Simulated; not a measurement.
A series of calculations on TiN₂H₅Cl₂F

### Relaxation

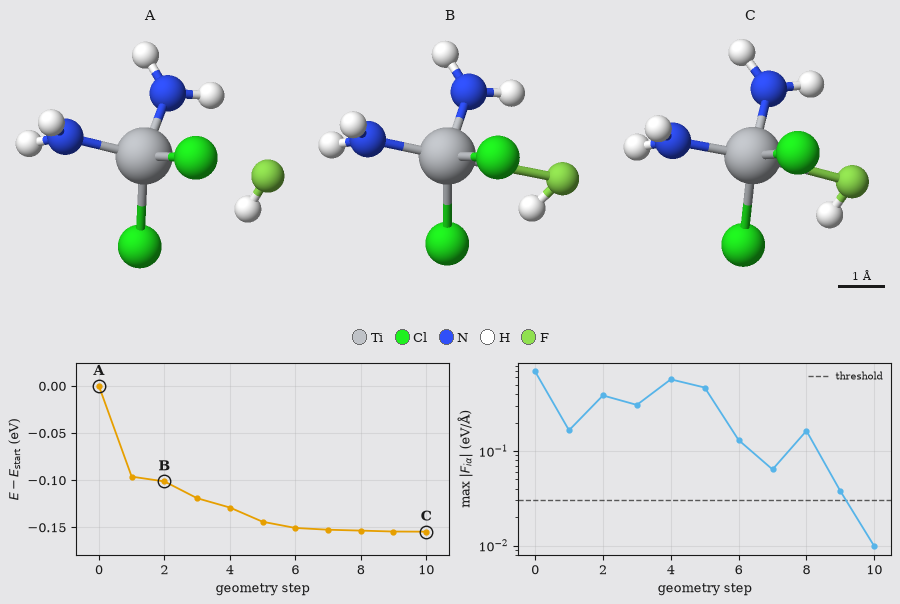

Frames of a relaxation of TiN2H5Cl2F, marked on the history of the run. A ball-and-stick model, seen at a tilt.

The run was meant to prepare an end point of a later path (reaction) calculation, from a guessed geometry; whether the relaxed structure still is that end point isn't judged here.

These are results of RKS BLYP-D4/def2-SVP, not measurements. Set-up: no spin polarisation; force threshold 0.03 eV/Å; at most 50 steps.

Question: Describe the path.

Answer: An H atom moves most after the best rigid fit: 0.47 Å. By element the largest moves are H 0.47 Å, F 0.42 Å, Ti 0.21 Å, N 0.20 Å, Cl 0.12 Å. Some distances before and after: F–Ti 3.027 → 2.457 Å, Cl–H 2.562 → 2.033 Å, H–Ti 3.023 → 2.512 Å, F–H 0.936 → 0.970 Å. New bonds form, among them: F–Ti (3.03 → 2.46 Å). Bond angles that change, for instance: Cl–Ti–N 106.7° → 101.1°, Cl–Ti–Cl 116.6° → 122.2°, Cl–Ti–N 106.0° → 101.4°. The energy falls by 0.154 eV in 10 geometry steps. The largest force component goes from 0.69 to 0.0099 eV/Å. From step 0 to 2: an H atom moves most (0.39 Å), energy −0.101 eV. From step 2 to 10: the F atom moves most (0.31 Å), energy −0.053 eV.

Limits of the set-up: the start holds two separate molecules, 2.2 Å apart at their closest, whose relative position is a soft coordinate.

### Relaxation

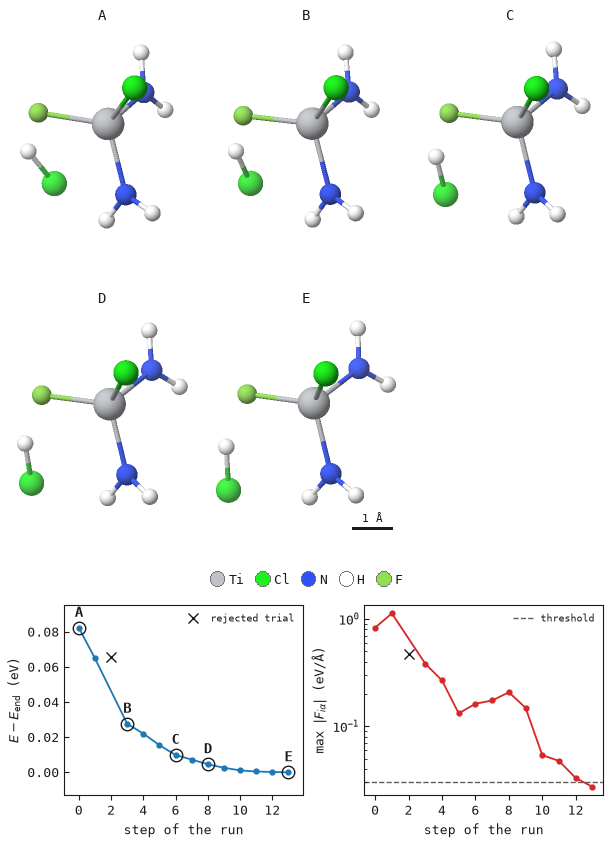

Frames of a relaxation of TiN₂H₅Cl₂F, marked on the history of the run. Style: ball-and-stick. Shown from a free direction.

The run was meant to prepare an end point of a later path (reaction) calculation, from a guessed geometry; whether the relaxed structure still is that end point isn't judged here.

Method: RKS BLYP-D4/def2-SVP.

Input
```yaml
crystal:
  periodic: [false, false, false]
  atoms:
    - { symbol: Ti, position_ang: [0.454543, -0.299821, -0.594616] }
    - { symbol: Cl, position_ang: [-1.248358, -0.721788, 2.518721] }
    - { symbol: Cl, position_ang: [1.653302, -0.170688, -2.4756] }
    - { symbol: "N", position_ang: [-0.394381, 1.346032, -0.284991] }
    - { symbol: H, position_ang: [-1.389532, 1.537077, -0.126419] }
    - { symbol: H, position_ang: [0.148682, 2.214552, -0.174566] }
    - { symbol: "N", position_ang: [-0.90086, -1.562903, -0.791997] }
    - { symbol: H, position_ang: [-1.343292, -1.992659, 0.030778] }
    - { symbol: H, position_ang: [-1.249533, -1.954788, -1.672724] }
    - { symbol: F, position_ang: [1.532904, -0.638287, 0.830103] }
    - { symbol: H, position_ang: [0.083023, -0.691327, 2.365811] }
basis:
  gaussian: { orbitals: def2-SVP }
hamiltonian:
  xc: blyp
  dispersion: d4
relax:
  f_tol: 0.03
  max_steps: 50
```

Command:
```bash
dft run input.yaml --threads 4 --pin off --max-ram 5120MiB --backend cpu --events-out ev --progress --plain --runs-dir out
```

Q: Describe the path.

A: The largest move after the best rigid fit is that of Cl2, 1.05 Å. Largest moves by element: Cl 1.05 Å, H 0.60 Å, F 0.46 Å, N 0.36 Å, Ti 0.16 Å. Among the contacts that change: Ti1–Cl2 3.574 → 3.925 Å, Cl2–H11 1.340 → 1.318 Å, Ti1–F10 1.819 → 1.809 Å, Ti1–N7 1.863 → 1.858 Å. Bond angles that change, for instance: N7–Ti1–F10 112.8° → 108.8°. After 12 accepted moves (13 points after the start) the energy has fallen by 0.082 eV. The largest force component goes from 0.83 to 0.027 eV/Å. The line search rejected the trial step at point 2 of the run, counted from 0. From step 0 to 3: Cl2 moves most (0.20 Å), energy −0.055 eV. From step 3 to 6: Cl2 moves most (0.39 Å), energy −0.018 eV. From step 6 to 8: Cl2 moves most (0.23 Å), energy −0.005 eV. From step 8 to 13: Cl2 moves most (0.30 Å), energy −0.005 eV.

```tsv
step	E − E(0), eV	largest force component, eV/Å	note
0	0.0000	0.8300	
1	-0.0173	1.1250	
2	-0.0168	0.4681	rejected
3	-0.0546	0.3827	
4	-0.0602	0.2673	
5	-0.0668	0.1319	
6	-0.0724	0.1622	
7	-0.0750	0.1740	
8	-0.0777	0.2074	
9	-0.0797	0.1490	
10	-0.0812	0.0540	
11	-0.0818	0.0476	
12	-0.0820	0.0330	
13	-0.0823	0.0273
```

### Path

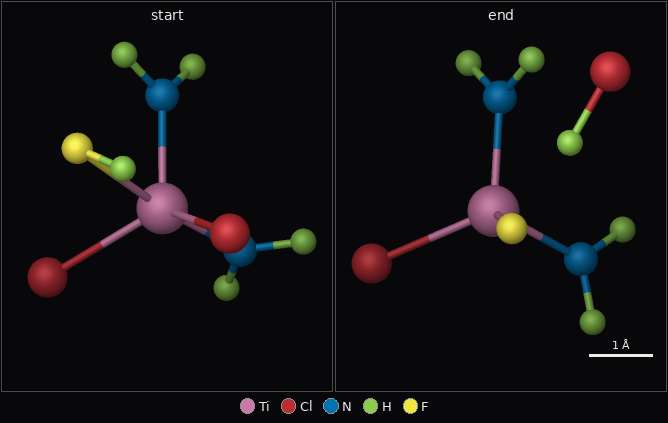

The two relaxed end points of a path for TiN2H5Cl2F. A ball-and-stick model, seen from a free direction.

The calculation used an electronic-structure code, RKS BLYP-D4/def2-SVP.

Settings: 5 movable images; climbing image; force threshold 0.05 eV/Å; iteration limit 60.

Start:
```xyz
11

Ti    0.0733   -0.0138    0.0319
Cl   -0.3427    0.1661    2.3288
Cl    2.0911    0.3717   -0.8446
N    -0.8970    1.4354   -0.6234
H    -1.8261    1.7073   -0.2777
H    -0.5535    2.1108   -1.3158
N    -0.8515   -1.4379   -0.7546
H    -0.5455   -2.4016   -0.5719
H    -1.6172   -1.4029   -1.4332
F     1.1036   -1.9436    1.1512
H     0.7120   -1.5260    1.9338
```

End:
```xyz
11

Ti    0.4054   -0.0519   -0.5219
Cl   -0.8140   -1.8122    2.7676
Cl    1.8783   -0.0491   -2.2010
N    -0.6203    1.5178   -0.5657
H    -1.6351    1.5973   -0.6858
H    -0.1991    2.4524   -0.4773
N    -0.8096   -1.4477   -0.6908
H    -1.1643   -1.9097    0.1616
H    -1.1016   -1.9423   -1.5414
F     1.2102   -0.1716    1.0943
H     0.1964   -1.1176    2.2848
```

What barrier does the band find between them, and by what path?

The highest point, image 3, lies 24.3 kJ/mol above the start and 44.5 kJ/mol above the end; the end is at −20.2 kJ/mol relative to the start. Breaking: F10–H11 (0.97 → 0.99 at the top → 1.83 Å), Ti1–Cl2 (2.34 → 2.43 at the top → 3.93 Å). Forming: Cl2–H11 (2.03 → 1.91 at the top → 1.32 Å). The band is converged.

Energies of the converged images:

```
image  path (Å)  E (kJ/mol)
    0      0.00         0.0
    1      1.27        11.0
    2      2.55        18.6
    3      3.82        24.3
    4      4.79        15.1
    5      5.77       -18.4
    6      6.75       -20.2
```

The geometry at the top of the path:

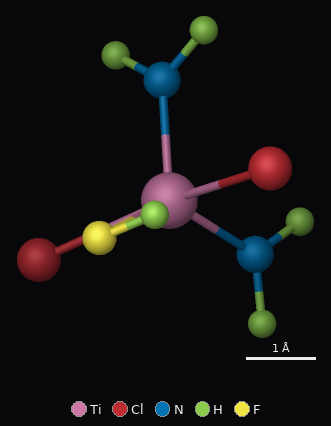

Cost: 5.4 min on 4 threads of Arm Neoverse V1 (shared host), peak memory 0.23 GiB.
